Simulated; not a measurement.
## ScAlB4 (built on the sites of a database entry of ScB2): a soft mode frozen in

Wanted: the energy along a soft mode of ScAlB4 (built on the sites of a database entry of ScB2) and the structure at the end.

Main program and level: unnamed code; DFT LDA, scalar-relativistic, plane waves, PAW.

The structure was built from a prototype and need not be the compound's stable phase.

**1. Starting point**

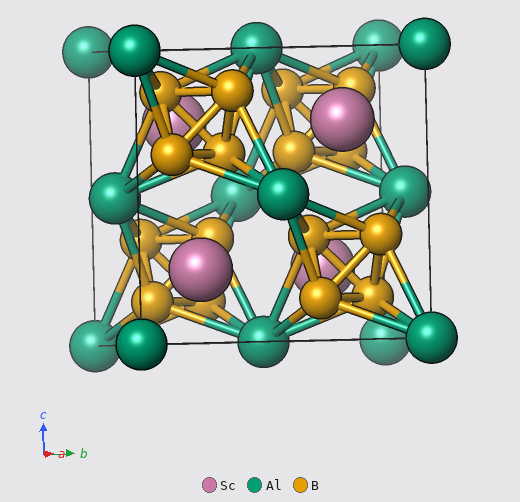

The starting structure, seen slightly off an axis (scandium pink, aluminium teal, boron orange). This picture shows the conventional cell, with its axes. Bonds to atoms that aren't drawn are left out. Some periodic images of atoms are drawn too.

**2. Response at finite wavevector**

The cell comes from relaxations at this level that are not shown. Stability and thermal properties need the whole zone. Linear response on a 4×4×4 q mesh gives force constants as far as a supercell of that size would.

File input.yaml:

```yaml
crystal:
  lattice:
    - [0.0, 2.9945439792, 2.9945439792]
    - [2.9945439792, 0.0, 2.9945439792]
    - [2.9945439792, 2.9945439792, 0.0]
  atoms:
    - { symbol: Sc, position: [0.25, 0.25, 0.25] }
    - { symbol: Al, position: [0.0, 0.0, 0.0] }
    - { symbol: B, position: [0.6435638331, 0.6435638331, 0.6435638331] }
    - { symbol: B, position: [0.0693085008, 0.6435638331, 0.6435638331] }
    - { symbol: B, position: [0.6435638331, 0.0693085008, 0.6435638331] }
    - { symbol: B, position: [0.6435638331, 0.6435638331, 0.0693085008] }
kpoints:
  mp_grid: { grid: [12, 12, 12] }
hamiltonian:
  xc: lda
scf:
  occupations: { method: methfessel_paxton, width: 0.2 }
output:
  eigenvalues: true
phonons:
  method: dfpt
  qmesh: [4, 4, 4]
  temperatures: { t_max: 1000, t_step: 50 }
  qpath:
    path:
      - [[0.0, 0.0, 0.0], [-0.5, -0.5, 0.0], [-0.375, -0.375, 0.25]]
      - [[-0.375, 0.0, 0.375], [0.0, 0.0, 0.0], [0.0, 0.0, 0.5], [-0.5, -0.25, 0.25], [-0.5, -0.5, 0.0]]
    npoints: 10
```

Launch:

```sh
dft run input.yaml --threads 8 --pin off --max-ram 14336MiB --backend cpu --events-out ev --progress --plain --runs-dir out
```

Numbers of over 12 decimals in the logs are rounded to 6 here.

The log of the run:

```text
Warning: phonons: the dynamical matrix that this run interpolates holds no multipole term above the dipole-dipole one, and a site of this crystal is no centre of inversion, so its interpolated transverse optical and acoustic branches and sound speeds can stay off near Gamma, and the density of states and the thermodynamics with them. What a run solves at a wave vector of phonons.qpoints, Gamma apart, where the deck admits one, is free of this, and under fd what a larger phonons.supercell samples
Engine: dft, aarch64-unknown-linux-gnu
Pseudopotentials: kind: paw
Pseudopotential: Sc, paw, valence charge 11, recommended cutoff 420 eV (normal), Sc.paw
Pseudopotential: Al, paw, valence charge 3, recommended cutoff 420 eV (normal), Al.paw
Pseudopotential: B, paw, valence charge 3, recommended cutoff 420 eV (normal), B.paw
Functional definition: SPW92
  exchange = slater_x
  correlation = pw_c
Crystal: 6 atoms, lattice volume = 53.706 Å³
Basis set: ecut = 420 eV, 1067 PW (Γ), exchange–correlation on 60×60×60 points (8 copies of the dense FFT grid, shifted against one another)
Bands: 19, of which v1, the nominal top of the filled ones, is band 13 counted from 1 (12 counted from 0)
Symmetry: 24 space group operations
k-points: 72 of 1728 (time reversal used)
Non-local potential: Sc, projectors of the file, l = 0: 3, l = 1: 2, l = 2: 3, l = 3: 1
Non-local potential: Al, projectors of the file, l = 0: 2, l = 1: 2, l = 2: 1
Non-local potential: B, projectors of the file, l = 0: 2, l = 1: 2, l = 2: 1
PAW form: soft (Blöchl's): semilocal exchange-correlation on the pseudo side does not see the compensation charge
PAW frozen core: Sc, regenerated for the run's functional, and the local potential with it (the file was generated under x = pbe(κ = 0.804, μ = 0.219515), c = pbe(β = 0.066725))
PAW frozen core: Al, regenerated for the run's functional, and the local potential with it (the file was generated under x = pbe(κ = 0.804, μ = 0.219515), c = pbe(β = 0.066725))
PAW frozen core: B, regenerated for the run's functional, and the local potential with it (the file was generated under x = pbe(κ = 0.804, μ = 0.219515), c = pbe(β = 0.066725))
PAW one-centre angular grid: Sc, 590 points (default); XC on 64 Gauss nodes
PAW one-centre angular grid: Al, 110 points (default); XC on 64 Gauss nodes
PAW one-centre angular grid: B, 110 points (default); XC on 64 Gauss nodes
Initial density: superposition of atomic densities (neutral atoms: chi_scale 0, normalization atom), corrected by the library's trained network
Initial wavefunctions: pseudopotential atomic-orbital guess
Functional: x = slater, c = lda
SCF iter   1: F=—  HF=-3198.717395 eV  |F-HF|=—  |Δ(HF+E_count)|=         —  Δρ=9.08e-3  dr2=7.59e-2  ethr=1.77e-3  ⟨swp⟩=5.3  Hψ=6925  notcnv=0
preconditioner: auto → Kerker (q_TF=auto, 2.418 Å⁻¹)  [metal: Δε(μ)=0.031 eV  Ē_g=8.705 eV  σ=0.200 eV  W_gap=0.13  n_scr=14 (ndim 8)  ℏωp=21.5 eV  f_vac=0.000  D(μ)=1.78/eV (n_scr^D=14)]
SCF iter   2: F=—  HF=-3198.699818 eV  |F-HF|=—  |Δ(HF+E_count)|=   1.76e-2  S|Δr|=    0.00e0  Δρ=4.78e-3  dr2=1.97e-2  ethr=2.92e-4  ⟨swp⟩=1.0  Hψ=1944  notcnv=0
SCF iter   3: F=—  HF=-3198.693105 eV  |F-HF|=—  |Δ(HF+E_count)|=   6.71e-3  S|Δr|=    0.00e0  Δρ=1.32e-3  dr2=1.74e-3  ethr=7.57e-5  ⟨swp⟩=2.5  Hψ=1846  notcnv=0
SCF iter   4: F=—  HF=-3198.692485 eV  |F-HF|=—  |Δ(HF+E_count)|=   6.20e-4  S|Δr|=    0.00e0  Δρ=3.40e-4  dr2=4.38e-5  ethr=6.71e-6  ⟨swp⟩=2.0  Hψ=1779  notcnv=0
SCF iter   5: F=—  HF=-3198.692477 eV  |F-HF|=—  |Δ(HF+E_count)|=   8.13e-6  S|Δr|=    0.00e0  Δρ=3.90e-5  dr2=4.32e-7  ethr=1.68e-7  ⟨swp⟩=2.3  Hψ=1895  notcnv=0
SCF iter   6: F=—  HF=-3198.692476 eV  |F-HF|=—  |Δ(HF+E_count)|=   6.79e-7  S|Δr|=    0.00e0  Δρ=3.62e-6  dr2=4.74e-9  ethr=1.66e-9  ⟨swp⟩=1.3  Hψ=1471  notcnv=0
SCF iter   7: F=—  HF=-3198.692476 eV  |F-HF|=—  |Δ(HF+E_count)|=  9.48e-10  S|Δr|=    0.00e0  Δρ=8.01e-7  dr2=4.09e-10  ethr=1.82e-11  ⟨swp⟩=2.1  Hψ=1848  notcnv=0
SCF iter   8: F=—  HF=-3198.692476 eV  |F-HF|=—  |Δ(HF+E_count)|=  7.96e-11  S|Δr|=    0.00e0  Δρ=1.30e-7  dr2=1.11e-11  ethr=1.57e-12  ⟨swp⟩=3.0  Hψ=2347  notcnv=0
SCF iter   9: F=-3198.692476 eV  HF=-3198.692476 eV  |F-HF|=4.55e-13  |Δ(HF+E_count)|=  2.73e-12  S|Δr|=    0.00e0  Δρ=1.69e-8  dr2=1.73e-13  ethr=1.00e-12  ⟨swp⟩=8.6  Hψ=5893  notcnv=0
SCF 1 converged in 9 iterations: F = -3198.692476 eV  dr2 = 1.73e-13
  greatest PAW one-centre occupation: 0.998 electrons in one spin orbital (limit 2), on the Sc atom at site 0 (counted from 0), in its partial waves of l = 0
Initial density: read from a saved state, or passed on in memory by an earlier SCF of this step, an earlier step, the calling program or the single point that the run made first
iter 1 solved again at ethr=9.25e-9 eV; its pass at ethr=3.10e-3 eV (dr2=2.40e-6 eV) is discarded
SCF iter   1: F=—  HF=-3198.692476 eV  |F-HF|=—  |Δ(HF+E_count)|=         —  Δρ=1.01e-7  dr2=7.60e-12  ethr=9.25e-9  ⟨swp⟩=3.0  Hψ=10249  notcnv=0
eigensolver tolerance schedule: the retry pair's looser diagonalisation over-reported the residual by 316439.77 of it (diagonalisation noise at 16.79 of the residual, at the tolerance the schedule requests for it); recorded, not acted on — ethr = c·dr2/N_el stays at c = 1.0e-1
preconditioner: auto → Kerker (q_TF=auto, 2.418 Å⁻¹)  [metal: Δε(μ)=0.026 eV  Ē_g=8.731 eV  σ=0.200 eV  W_gap=0.11  n_scr=14 (ndim 8)  ℏωp=21.5 eV  f_vac=0.000  D(μ)=1.80/eV (n_scr^D=14)]
SCF iter   2: F=-3198.692476 eV  HF=-3198.692476 eV  |F-HF|=9.09e-13  |Δ(HF+E_count)|=   7.41e-8  S|Δr|=    0.00e0  Δρ=3.77e-8  dr2=1.20e-12  ethr=1.00e-12  ⟨swp⟩=6.4  Hψ=5329  notcnv=0
SCF 2 converged in 2 iterations: F = -3198.692476 eV  dr2 = 1.20e-12
phonons: the bands overlap, so this run is a metal and interpolates without the dipole-dipole term. If the crystal is really an insulator or semiconductor, its LO-TO splitting is missing
NSCF: frozen V_eff on 72 k-points
NSCF: frozen V_eff on 476 k-points
DFPT response loops at q = (0, 0, 0) (fractional): preconditioner auto → Kerker (q_TF=auto, 2.418 Å⁻¹) (partly filled bands, converged f_vac=0.000); β = 1.00, the filter's whole step (`scf.mixing.beta` (0.50) is not read by the response loops under this deck's `scf.mixing.preconditioner`; to damp them name `kerker` or `kerker_dos`, under which they read `scf.mixing.beta`, and type it under 1.00, their step now; both keys bind the ground state too); Broyden in place of MSR1
NSCF: frozen V_eff on 3456 k-points
DFPT response loops at q = (0, 0, 0.25) (fractional): mixed as the last ones told, above
NSCF: frozen V_eff on 1736 k-points
DFPT response loops at q = (0, 0, -0.5) (fractional): mixed as the last ones told, above
NSCF: frozen V_eff on 3456 k-points
DFPT response loops at q = (0, 0.25, 0.25) (fractional): mixed as the last ones told, above
NSCF: frozen V_eff on 3456 k-points
DFPT response loops at q = (0, 0.25, -0.5) (fractional): mixed as the last ones told, above
NSCF: frozen V_eff on 3456 k-points
DFPT response loops at q = (0, 0.25, -0.25) (fractional): mixed as the last ones told, above
NSCF: frozen V_eff on 1736 k-points
DFPT response loops at q = (0, -0.5, -0.5) (fractional): mixed as the last ones told, above
NSCF: frozen V_eff on 3456 k-points
DFPT response loops at q = (0.25, -0.5, -0.25) (fractional): mixed as the last ones told, above
SCF converged after 9 iterations
Stability not checked: this state was not tested for a lower state beside it, because cold or Methfessel-Paxton smearing, or corrected tetrahedra, fill the levels in a way that the test cannot read (fill_not_monotonic; see scf.lower_state_search)
Free energy (F): -3198.692476 eV
Harris-Foulkes:  -3198.692476 eV  (|F-HF|=4.55e-13)
Internal energy: -3198.694929 eV  (E = F + TS)
E sigma→0 (E₀):  -3198.693089 eV
Entropy (-TS):   0.002453 eV (0.409 meV/atom)
Fermi energy:    12.222301 eV
--- Per-component energies (eV) ---
  E_band       = -32.166734
  E_kinetic    = 489.713892
  E_local      = -841.804121  (includes V_loc(G=0)·N_el)
  E_nonlocal   = 144.654187
  E_hartree    = 313.296894
  E_xc         = -275.360476
  E_vxc        = -316.704308  (∫ρ·V_xc dr)
  E_paw        = -1644.009712  (= ΣΔE_a)
  E_vpaw       = -134.620151  (= ΣTr[D̂ρ^β])
  E_aug_tail   = -0.000009  (compensation charges beyond the density's cutoff)
  E_ewald      = -1385.729559
  E_core_change = 0.543976  (= ΣΔE_core)
  E_smearing   = 0.002453  (= −TS)
  E_closure    = 0.000000  (closes the sum)
  Σ components = -3198.692476   (vs F -3198.692476, Δ=0.00e0)
--- Band table (eV; the first three rows and the last of 72) ---
  k-point 0: bands = [... 9 lower, 9.2906, 9.2906, 9.4030, 9.4030, 9.4030, 12.4498, 16.8860, 16.8860, ... 2 higher]
  k-point 1: bands = [... 9 lower, 9.0881, 9.0881, 9.7415, 9.7966, 9.7966, 12.7713, 16.4473, 16.7726, ... 2 higher]
  k-point 2: bands = [... 9 lower, 9.0402, 9.0402, 10.3667, 10.3667, 10.4286, 13.6600, 15.6333, 16.4438, ... 2 higher]
  k-point 71: bands = [... 9 lower, 9.6759, 9.8450, 10.5492, 12.0897, 14.1696, 14.5700, 15.6027, 15.6264, ... 2 higher]
--- Phonons (Γ-DFPT): 3 representative perturbations + reference (Σ response iterations 9) ---
  ASR residual: 1.492e-5 → 0.000e0 eV/Å²; symmetrization residual: 9.686e-7 eV/Å²
  ASR residual per site (eV/Å²): 1.49e-5 4.76e-6 1.81e-6 1.81e-6 1.81e-6 1.81e-6
  Γ frequencies (cm⁻¹): 0.00 0.00 0.00 239.11 239.11 239.11 323.32 323.32 323.32 356.90 356.90 413.60 413.60 413.60 454.58 454.58 454.58 660.88
--- Phonons (arbitrary-q DFPT): 8 irreducible q on the 4×4×4 mesh ---
  q = [0.0000, 0.0000, 0.0000] (star 1, of the zone-centre solve; hermiticity 1.07e-7, symmetrization 4.79e-13): -0.00 -0.00 -0.00 239.11 239.11 239.11 323.32 323.32 323.32 356.90 356.90 413.60 413.60 413.60 454.58 454.58 454.58 660.88
  q = [0.0000, 0.0000, 0.2500] (star 8, 5 solved perturbations in 5472 linear systems a pass and spin channel, the states on 1728 of 1728 k-point pairs; hermiticity 8.24e-8, symmetrization 4.90e-14): 34.46 96.68 96.68 204.02 204.02 235.06 286.68 286.68 299.82 377.44 380.76 380.76 434.78 434.78 485.15 490.06 490.06 697.59
  q = [0.0000, 0.0000, -0.5000] (star 4, 5 solved perturbations in 2772 linear systems a pass and spin channel, the states on 868 of 1728 k-point pairs; hermiticity 8.56e-8, symmetrization 9.72e-14): -37.85 153.64 153.64 229.34 229.34 244.03 272.03 338.84 338.84 346.45 358.48 358.48 441.38 441.38 495.64 519.36 519.36 719.18
  q = [0.0000, 0.2500, 0.2500] (star 6, 8 solved perturbations in 6936 linear systems a pass and spin channel, the states on 1728 of 1728 k-point pairs; hermiticity 1.41e-7, symmetrization 1.66e-8): -140.32 -140.32 192.45 192.45 218.79 225.10 240.13 289.55 289.55 352.09 398.32 423.14 423.14 452.68 482.97 512.44 512.44 710.04
  q = [0.0000, 0.2500, -0.5000] (star 24, 11 solved perturbations in 15840 linear systems a pass and spin channel, the states on 1728 of 1728 k-point pairs; hermiticity 1.33e-7, symmetrization 1.02e-13): -233.15 -111.43 67.81 180.14 184.37 254.46 260.44 295.90 327.89 359.73 393.91 401.13 434.09 480.20 501.68 536.97 549.15 733.31
  q = [0.0000, 0.2500, -0.2500] (star 12, 10 solved perturbations in 10824 linear systems a pass and spin channel, the states on 1728 of 1728 k-point pairs; hermiticity 1.09e-7, symmetrization 1.83e-8): -203.22 -49.51 77.80 180.03 210.34 247.33 251.15 303.31 328.75 342.49 379.58 407.34 442.26 459.33 511.34 518.62 544.97 723.05
  q = [0.0000, -0.5000, -0.5000] (star 3, 6 solved perturbations in 2230 linear systems a pass and spin channel, the states on 868 of 1728 k-point pairs; hermiticity 1.69e-7, symmetrization 2.25e-14): -184.60 -184.60 -127.06 177.15 177.15 268.01 268.01 276.97 330.30 367.01 397.23 418.35 418.35 453.84 495.19 557.27 557.27 742.96
  q = [0.2500, -0.5000, -0.2500] (star 6, 6 solved perturbations in 4148 linear systems a pass and spin channel, the states on 1728 of 1728 k-point pairs; hermiticity 1.21e-7, symmetrization 7.48e-14): -322.12 -122.27 121.11 148.12 161.69 236.41 261.63 304.78 319.82 383.59 393.79 410.10 477.66 487.38 523.85 537.95 555.94 744.38
  sum rule: each row above includes the acoustic sum rule's correction from the zone centre's row sums; it moved no ω² by more than (0.30 cm⁻¹)²
  mesh force constants: q→R imaginary residual 1.29e-18; ASR residual 1.492e-5 → 0.000e0 eV/Å²; symmetrization residual 5.329e-15 eV/Å²
  interpolated dispersion: 62 rows × 18 modes
  density of states and harmonic sums: on the 20×20×20 q-mesh, interpolated from the force constants of a 4×4×4 supercell (no non-analytic term)
  largest difference from the sums on the solved wave vectors: F 1.64e-2 eV, S 2.06e-5 and C_V 8.01e-6 eV/K
  zero-point energy: 0.369394 eV/cell   skipped modes (ω ≤ 0): 457, of them read as no rigid motion or as one in doubt: 454 (1.799e0 modes/cell left out, lowest -322.12 cm⁻¹)   left out of the sums: 1.00e-1 of the cell's modes: C_V's classical limit lies that fraction below 3 k_B per atom; for a crystal, a wire or a layer, F and S can be off by more, and a phonons.interpolated_qmesh denser along its periods is the remedy for the sampling
```

It took 20 min on 8 threads of Arm Neoverse N1, shared host; peak memory 4.7 GiB; 2.6 h of CPU time.

This step gave:

```
volume per atom                                         : 8.951 Å³
gap on the k-mesh                                       : 0 eV
sum-rule residual before enforcement                    : 1.49e-5 eV/Å²
lowest frequency on the path                            : -322.1 cm⁻¹
point group                                             : -43m
highest frequency on the path or at a solved wavevector : 744.4 cm⁻¹
highest optical mode at the zone centre (no LO-TO term) : 660.9 cm⁻¹
lowest optical zone-centre mode                         : 239.1 cm⁻¹
lowest mode on the q mesh (acoustic modes at Γ apart)   : -322.1 cm⁻¹
```

Frequencies (cm⁻¹) solved at each irreducible wavevector; negative means imaginary. Frequencies by wavevector, by row:

| q in reciprocal lattice units | star | mode 1 | mode 2 | mode 3 | mode 4 | mode 16 | mode 17 | mode 18 |
| --- | --- | --- | --- | --- | --- | --- | --- | --- |
| 0 0 0 | 1 | 0 | 0 | 0 | 239.1 | 454.6 | 454.6 | 660.9 |
| 0 0 0.25 | 8 | 34.5 | 96.7 | 96.7 | 204 | 490.1 | 490.1 | 697.6 |
| 0 0 -0.5 | 4 | -37.9 | 153.6 | 153.6 | 229.3 | 519.4 | 519.4 | 719.2 |
| 0 0.25 0.25 | 6 | -140.3 | -140.3 | 192.4 | 192.4 | 512.4 | 512.4 | 710 |
| 0 0.25 -0.5 | 24 | -233.2 | -111.4 | 67.8 | 180.1 | 537 | 549.1 | 733.3 |
| 0 0.25 -0.25 | 12 | -203.2 | -49.5 | 77.8 | 180 | 518.6 | 545 | 723 |
| 0 -0.5 -0.5 | 3 | -184.6 | -184.6 | -127.1 | 177.2 | 557.3 | 557.3 | 743 |
| 0.25 -0.5 -0.25 | 6 | -322.1 | -122.3 | 121.1 | 148.1 | 538 | 555.9 | 744.4 |

Interpolated from a 4×4×4 q mesh. The phonon branches at the labelled points (cm⁻¹):

| point | branch 1 | branch 2 | branch 3 | branch 4 | branch 15 | branch 16 | branch 17 | branch 18 |
| --- | --- | --- | --- | --- | --- | --- | --- | --- |
| Γ | 0 | 0 | 0 | 239 | 455 | 455 | 455 | 661 |
| X | -185 | -185 | -127 | 177 | 495 | 557 | 557 | 743 |
| U | -283 | -141 | 41 | 175 | 511 | 543 | 560 | 742 |
| jump to K | -283 | -141 | 41 | 175 | 511 | 543 | 560 | 742 |
| Γ | 0 | 0 | 0 | 239 | 455 | 455 | 455 | 661 |
| L | -38 | 154 | 154 | 229 | 496 | 519 | 519 | 719 |
| W | -322 | -122 | 121 | 148 | 524 | 538 | 556 | 744 |
| X | -185 | -185 | -127 | 177 | 495 | 557 | 557 | 743 |

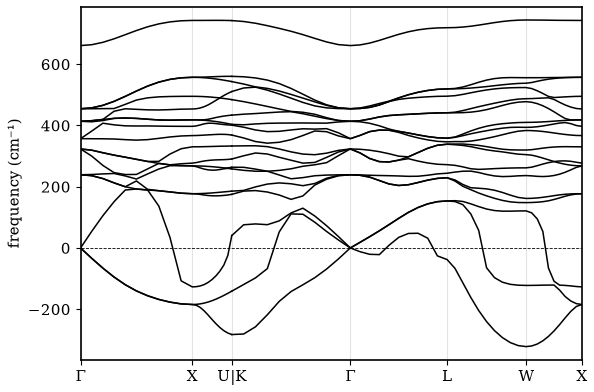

Phonon branches along the path.

Symmetry leaves 8 wavevectors to solve. The lowest mode among them, the acoustic zeros apart, lies at q = (0.25, -0.5, -0.25) and is imaginary, 322.1i cm⁻¹, so the energy falls along it.

**3. The mode frozen in, largest atomic shift 0 Å**

The mode followed lies at q = (0, -0.5, -0.5) with frequency 184.6i cm⁻¹ and is 2-fold degenerate, one of the unstable modes though not the softest. At small amplitude the distorted cell has space group no. 31 by a symmetry search on the positions. The undistorted cell that holds it gives the zero of energy on the same k mesh.

System of this step: ScAlB4 (built on the sites of a database entry of ScB2). The structure is cubic, space group F-43m (No. 216). The conventional cell has a = 5.989 Å, b = 5.989 Å, c = 5.989 Å, α = 90.00°, β = 90.00°, γ = 90.00°. Sc has 12 B at 2.52 Å and 4 Al at 2.59 Å nearest. Al has 12 B at 2.46 Å and 4 Sc at 2.59 Å nearest. Nearest to B lie 6 B at 1.80 to 2.43 Å and 3 Al at 2.46 Å and 3 Sc at 2.52 Å. Farther neighbours are not listed.

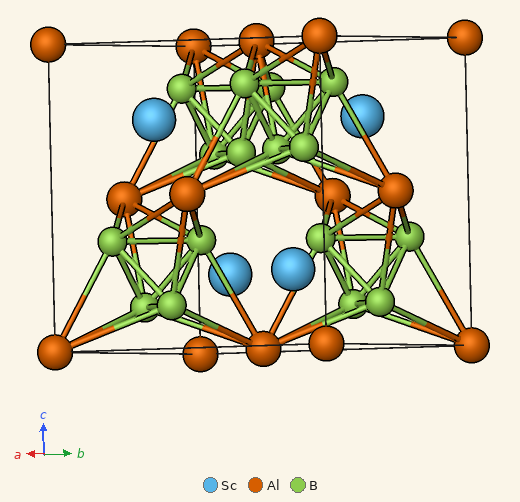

The cell of this step (scandium blue, aluminium orange, boron green). Bonds to atoms that aren't drawn are left out. Some periodic images of atoms are drawn too.

File input.yaml:

```yaml
crystal:
  lattice:
    - [0.0, -2.9945439792, -2.9945439792]
    - [0.0, 2.9945439792, -2.9945439792]
    - [5.9890879585, 0.0, 0.0]
  atoms:
    - { symbol: Sc, position: [0.0, 0.5, 0.75] }
    - { symbol: Sc, position: [0.5, 0.0, 0.25] }
    - { symbol: Al, position: [0.5, 0.5, 0.5] }
    - { symbol: Al, position: [0.0, 0.0, 0.0] }
    - { symbol: B, position: [0.2128723338, 0.5, 0.1435638331] }
    - { symbol: B, position: [0.7128723338, 0.0, 0.6435638331] }
    - { symbol: B, position: [0.7871276662, 0.5, 0.1435638331] }
    - { symbol: B, position: [0.2871276662, 0.0, 0.6435638331] }
    - { symbol: B, position: [0.5, 0.7871276662, 0.8564361669] }
    - { symbol: B, position: [0.0, 0.2871276662, 0.3564361669] }
    - { symbol: B, position: [0.5, 0.2128723338, 0.8564361669] }
    - { symbol: B, position: [0.0, 0.7128723338, 0.3564361669] }
kpoints:
  mp_grid: { grid: [8, 8, 6] }
hamiltonian:
  xc: lda
scf:
  occupations: { method: methfessel_paxton, width: 0.2 }
output:
  forces: true
  stress: true
  eigenvalues: true
```

The log of the run:

```text
[...]
Crystal: 12 atoms, lattice volume = 107.412 Å³
Basis set: ecut = 420 eV, 2101 PW (Γ)
Bands: 38, of which v1, the nominal top of the filled ones, is band 26 counted from 1 (25 counted from 0)
Symmetry: 16 space group operations
[...]
k-points: 60 of 384 (time reversal used)
[...]
k-point 0: bands = [... 22 lower, 9.4032, 9.4032, 11.4172, 12.2434, 12.4505, 13.8318, 13.8318, 14.7868, ... 8 higher]
  k-point 1: bands = [... 22 lower, 9.7291, 10.0377, 11.1644, 11.9029, 12.8624, 13.5454, 13.5454, 14.8102, ... 8 higher]
  k-point 2: bands = [... 22 lower, 10.5201, 10.6283, 10.7040, 11.3897, 12.6478, 12.6478, 13.9053, 14.9560, ... 8 higher]
  k-point 59: bands = [... 22 lower, 10.5482, 10.5482, 12.0879, 12.0879, 14.1672, 14.1672, 14.5696, 14.5696, ... 8 higher]
[key lines of the parts left out:]
SCF converged after 6 iterations
Free energy (F): -6397.388137 eV
Fermi energy:    12.247570 eV
P = ⅓ Tr σ = -0.0394 GPa (-0.394 kbar)
```

Elapsed: 5.3 s, on 8 threads; peak memory 0.56 GiB; 40 s of CPU time.

This step gave:

```
pressure                         : -0.03939 GPa
energy from the undistorted cell : 0 meV/atom
```

The run ends at a pressure of -0.04 GPa, with forces up to 0.032 eV/Å.

[end of part 1 of 3]

[Logs are printed without paths, hosts, clocks, repeated set-up lines and the standing remarks that a program may print on its own settings, such as how far it seeks lower states.]

[Hosts, paths, dates, database ids (printed as entryN), source tags and the programs' standing remarks are cut or masked in the printed files.]
